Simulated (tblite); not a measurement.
# Si2H3OF: geometry relaxation

- system: Si2H3OF, multiplicity 3, SMILES F[Si]O[SiH3]
- method: GFN2-xTB geometry optimisation, gas phase (tblite 0.8.0)

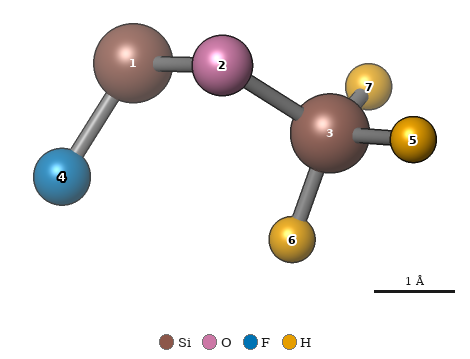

Figure 1. The structure as given in the input (ball-and-stick view, seen at a tilt; atoms are numbered from 1 in the order of the input). Bond lengths as drawn: F–Si 1.70 Å, H–Si 1.45 to 1.49 Å and O–Si 1.74 Å.

The input
```
{"job": {"kind": "relax", "xc": "GFN2-xTB", "basis": "xTB"}, "charge": 0, "multiplicity": 3}
Si     1.824330    -0.236261     0.827981
O      0.277016    -0.709999     1.461657
Si    -0.822525    -0.233913     0.199293
F      2.149980     1.406290     1.105131
H     -2.200031    -0.606045     0.624735
H     -0.743100     1.210598     0.143444
H     -0.468939    -0.792195    -1.096415
```

The first line tells a small driver script what to run in tblite; the rest is the geometry in Å.

Run on 1 CPU thread, shared host.

Run as:
```bash
OMP_NUM_THREADS=1 python <driver script> task.json out
```

Output
```
step      E/eV     max force
  0    -374.57947    2.563
  1    -374.72571    1.818
  2    -374.83249    1.300
  3    -374.86247    0.729
  4    -374.90992    0.618
  5    -374.95886    0.843
  6    -374.98688    0.791
  7    -375.02629    0.450
  8    -375.03938    0.391
  9    -375.05136    0.378
 10    -375.07503    0.451
 11    -375.09869    0.600
 12    -375.12335    0.608
 13    -375.14751    0.404
 14    -375.15828    0.254
 15    -375.16190    0.265
 16    -375.16681    0.203
 17    -375.17055    0.208
 18    -375.17419    0.189
 19    -375.17720    0.151
 20    -375.17944    0.147
 21    -375.18132    0.133
 22    -375.18268    0.086
 23    -375.18334    0.089
 24    -375.18379    0.099
 25    -375.18448    0.111
 26    -375.18568    0.136
 27    -375.18728    0.150
 28    -375.18854    0.106
 29    -375.18916    0.063
 30    -375.18941    0.060
 31    -375.18962    0.055
 32    -375.19007    0.070
 33    -375.19082    0.087
 34    -375.19172    0.079
 35    -375.19240    0.075
 36    -375.19292    0.069
 37    -375.19338    0.063
 38    -375.19404    0.083
 39    -375.19532    0.108
 40    -375.19691    0.120
 41    -375.19811    0.064
 42    -375.19864    0.046
 43    -375.19886    0.038
 44    -375.19898    0.036
 45    -375.19910    0.032
 46    -375.19940    0.036
 47    -375.19963    0.046
 48    -375.19986    0.032
 49    -375.19995    0.019
 50    -375.20002    0.021
 51    -375.20010    0.028
 52    -375.20014    0.026
 53    -375.20016    0.014
 54    -375.20020    0.017
 55    -375.20022    0.026
 56    -375.20031    0.044
 57    -375.20040    0.045
 58    -375.20047    0.027
 59    -375.20052    0.023
 60    -375.20059    0.037
 61    -375.20075    0.063
 62    -375.20112    0.116
 63    -375.20182    0.176
 64    -375.20250    0.168
 65    -375.20279    0.191
 66    -375.20251    0.142
 67    -375.20351    0.050
 68    -375.20367    0.087
 69    -375.20386    0.039
 70    -375.20396    0.028
 71    -375.20413    0.031
 72    -375.20437    0.037
 73    -375.20451    0.008
```

Trajectory as extended XYZ (Å, eV, eV/Å), 15 of the 26 frames kept, from step=0 to step=73
```
7
Properties=species:S:1:pos:R:3:forces:R:3 step=0 energy=-374.57947
Si    1.8243   -0.2363    0.8280   -1.1530   0.3610   1.2450
O     0.2770   -0.7100    1.4617    0.8650   0.8810  -2.2460
Si   -0.8225   -0.2339    0.1993   -0.1620  -0.1950   1.0690
F     2.1500    1.4063    1.1051   -0.2020  -0.9750  -0.1670
H    -2.2000   -0.6060    0.6247    0.5710  -0.0530   0.0160
H    -0.7431    1.2106    0.1434    0.0130   0.2420   0.0090
H    -0.4689   -0.7922   -1.0964    0.0690  -0.2620   0.0730
7
Properties=species:S:1:pos:R:3:forces:R:3 step=6 energy=-374.98688
Si    1.8803   -0.2591    0.9738   -0.5460  -0.2860   0.4180
O     0.2864   -0.6494    1.2353    0.7690   0.1410  -0.1200
Si   -0.8901   -0.1846    0.1724    0.0840  -0.0040   0.2050
F     2.1216    1.3593    1.0968    0.0140   0.0140  -0.0260
H    -2.1563   -0.6502    0.6835   -0.0980  -0.1180   0.2110
H    -0.7556    1.2501    0.1454   -0.1630   0.4020  -0.1380
H    -0.4696   -0.8275   -1.0413   -0.0600  -0.1480  -0.5490
7
Properties=species:S:1:pos:R:3:forces:R:3 step=12 energy=-375.12335
Si    1.9397   -0.3044    1.2400   -0.0810  -0.0750   0.1020
O     0.3489   -0.6171    1.1207   -0.1030  -0.0420  -0.0260
Si   -0.8732   -0.1591    0.1219   -0.2670   0.1320  -0.1600
F     2.1359    1.3121    1.0806    0.1910   0.1790  -0.0120
H    -2.0669   -0.7021    0.8077    0.4000   0.1040  -0.1300
H    -0.8763    1.3335    0.0696    0.0110  -0.6040  -0.0680
H    -0.5913   -0.8244   -1.1747   -0.1500   0.3050   0.2950
7
Properties=species:S:1:pos:R:3:forces:R:3 step=15 energy=-375.16190
Si    1.9366   -0.3033    1.3093   -0.2580   0.0580   0.0120
O     0.3458   -0.6187    1.1188    0.0960   0.0470  -0.1210
Si   -0.8647   -0.1609    0.1043   -0.0130  -0.0690   0.0740
F     2.1668    1.3081    1.0747    0.1470  -0.0030   0.0120
H    -2.0041   -0.6993    0.8232   -0.0810  -0.1210   0.0830
H    -0.9129    1.2938    0.0363    0.0830   0.0320  -0.0550
H    -0.6507   -0.7813   -1.2008    0.0270   0.0570  -0.0050
7
Properties=species:S:1:pos:R:3:forces:R:3 step=21 energy=-375.18132
Si    1.9010   -0.2724    1.3980    0.0550  -0.0500   0.0210
O     0.3560   -0.6137    1.0586   -0.1080   0.0260  -0.0110
Si   -0.8954   -0.1682    0.0985    0.0480  -0.0080  -0.0390
F     2.2478    1.2972    1.0751    0.0930   0.0950  -0.0100
H    -1.9819   -0.7500    0.8735   -0.0430  -0.0170  -0.0470
H    -0.9190    1.2895   -0.0055   -0.0100  -0.0280   0.0490
H    -0.6918   -0.7439   -1.2322   -0.0340  -0.0180   0.0360
7
Properties=species:S:1:pos:R:3:forces:R:3 step=27 energy=-375.18728
Si    1.9026   -0.2631    1.3881    0.0090   0.1230  -0.0230
O     0.3449   -0.5865    1.0716    0.0830  -0.0010   0.0530
Si   -0.9029   -0.1759    0.0964   -0.0650   0.0210  -0.0340
F     2.3025    1.3090    1.0785   -0.0040  -0.1480   0.0260
H    -2.0112   -0.7656    0.8378    0.0210  -0.0110  -0.0160
H    -0.9172    1.2814    0.0225   -0.0430   0.0090  -0.0170
H    -0.7020   -0.7610   -1.2290    0.0010   0.0060   0.0120
7
Properties=species:S:1:pos:R:3:forces:R:3 step=33 energy=-375.19082
Si    1.8937   -0.2418    1.4417    0.0040  -0.0870   0.0060
O     0.3532   -0.5525    1.0544   -0.0360   0.0340  -0.0090
Si   -0.9147   -0.1751    0.0881   -0.0200   0.0060   0.0500
F     2.3835    1.2826    1.0805    0.0240   0.0540  -0.0200
H    -1.9984   -0.8035    0.8348    0.0120   0.0100  -0.0080
H    -0.9644    1.2818    0.0084   -0.0330  -0.0020   0.0030
H    -0.7362   -0.7529   -1.2421    0.0490  -0.0140  -0.0210
7
Properties=species:S:1:pos:R:3:forces:R:3 step=36 energy=-375.19292
Si    1.8973   -0.2485    1.4392    0.0140  -0.0160  -0.0060
O     0.3490   -0.5263    1.0576   -0.0110   0.0570   0.0220
Si   -0.9215   -0.1641    0.0914   -0.0270  -0.0340  -0.0240
F     2.4237    1.2685    1.0812   -0.0060  -0.0150  -0.0070
H    -2.0004   -0.8210    0.8167   -0.0150   0.0110   0.0460
H    -1.0099    1.2916    0.0073   -0.0020  -0.0350   0.0080
H    -0.7214   -0.7617   -1.2276    0.0460   0.0320  -0.0390
7
Properties=species:S:1:pos:R:3:forces:R:3 step=42 energy=-375.19864
Si    1.8990   -0.2639    1.4346   -0.0070   0.0310  -0.0100
O     0.3273   -0.4220    1.0877   -0.0190   0.0180   0.0070
Si   -0.9452   -0.1686    0.0869    0.0020   0.0250   0.0210
F     2.5288    1.2147    1.0771   -0.0200  -0.0420  -0.0030
H    -2.0048   -0.8597    0.8120    0.0300  -0.0240  -0.0150
H    -1.1258    1.2780   -0.0034    0.0210  -0.0030   0.0020
H    -0.6626   -0.7401   -1.2290   -0.0080  -0.0050  -0.0010
7
Properties=species:S:1:pos:R:3:forces:R:3 step=48 energy=-375.19986
Si    1.8862   -0.2642    1.4588    0.0080   0.0020   0.0060
O     0.3144   -0.3203    1.0965   -0.0150  -0.0080   0.0160
Si   -0.9623   -0.1613    0.0835    0.0150  -0.0070  -0.0280
F     2.6154    1.1559    1.0669    0.0010   0.0010  -0.0120
H    -1.9837   -0.9160    0.7968   -0.0090  -0.0190   0.0050
H    -1.2035    1.2749   -0.0082    0.0050   0.0170  -0.0050
H    -0.6498   -0.7305   -1.2285   -0.0050   0.0150   0.0180
7
Properties=species:S:1:pos:R:3:forces:R:3 step=54 energy=-375.20020
Si    1.8871   -0.2648    1.4487   -0.0010   0.0050   0.0070
O     0.3111   -0.3523    1.1061    0.0020  -0.0020  -0.0010
Si   -0.9564   -0.1612    0.0854    0.0120  -0.0080  -0.0030
F     2.5834    1.1738    1.0627   -0.0030  -0.0050  -0.0110
H    -1.9856   -0.9065    0.7982   -0.0100  -0.0020  -0.0040
H    -1.1703    1.2800   -0.0071   -0.0010   0.0000   0.0010
H    -0.6525   -0.7304   -1.2281    0.0030   0.0120   0.0120
7
Properties=species:S:1:pos:R:3:forces:R:3 step=60 energy=-375.20059
Si    1.8841   -0.2636    1.4568   -0.0140   0.0050   0.0090
O     0.3058   -0.3479    1.1222   -0.0010  -0.0110   0.0000
Si   -0.9544   -0.1614    0.0919   -0.0200   0.0170   0.0060
F     2.5820    1.1643    1.0373    0.0040   0.0000  -0.0110
H    -1.9906   -0.9168    0.7856    0.0170   0.0140  -0.0010
H    -1.1732    1.2794   -0.0056   -0.0040  -0.0040   0.0230
H    -0.6371   -0.7156   -1.2223    0.0170  -0.0210  -0.0260
7
Properties=species:S:1:pos:R:3:forces:R:3 step=63 energy=-375.20182
Si    1.8602   -0.2427    1.4988    0.0210   0.0520  -0.0050
O     0.2846   -0.3609    1.1586    0.0350  -0.0150   0.0120
Si   -0.9450   -0.1622    0.0964   -0.1160   0.0850   0.1010
F     2.5758    1.1344    0.9478   -0.0280  -0.0520   0.0110
H    -1.9955   -0.9310    0.7576    0.0540   0.0270  -0.0350
H    -1.1804    1.2803    0.0226    0.0050  -0.0390   0.0150
H    -0.5829   -0.6795   -1.2159    0.0300  -0.0590  -0.0980
7
Properties=species:S:1:pos:R:3:forces:R:3 step=69 energy=-375.20386
Si    1.8382   -0.2116    1.5473    0.0210   0.0320  -0.0090
O     0.2752   -0.3963    1.1791   -0.0030  -0.0080   0.0060
Si   -0.9353   -0.1555    0.1039    0.0010  -0.0070  -0.0160
F     2.5464    1.1070    0.8635   -0.0090  -0.0280   0.0110
H    -1.9945   -0.9338    0.7301   -0.0030  -0.0060   0.0010
H    -1.1697    1.2859    0.0561    0.0000   0.0040  -0.0050
H    -0.5435   -0.6572   -1.2142   -0.0060   0.0120   0.0130
7
Properties=species:S:1:pos:R:3:forces:R:3 step=73 energy=-375.20451
Si    1.8129   -0.1678    1.5991   -0.0070  -0.0030   0.0020
O     0.2636   -0.4044    1.1995    0.0060   0.0010   0.0010
Si   -0.9309   -0.1527    0.1101   -0.0060   0.0060   0.0000
F     2.5557    1.0540    0.7878    0.0000   0.0010  -0.0030
H    -1.9898   -0.9565    0.7039    0.0020   0.0030   0.0000
H    -1.1903    1.2860    0.0743   -0.0010  -0.0050   0.0040
H    -0.5044   -0.6201   -1.2087    0.0040  -0.0030  -0.0030
```

Results in brief

```csv
quantity,value
outcome,converged
total energy,−375.2045 eV
wall time,1.2 s
peak memory,0.18 GiB
```

Hardware used: one thread of Arm Neoverse N1. The machine was shared with other jobs.
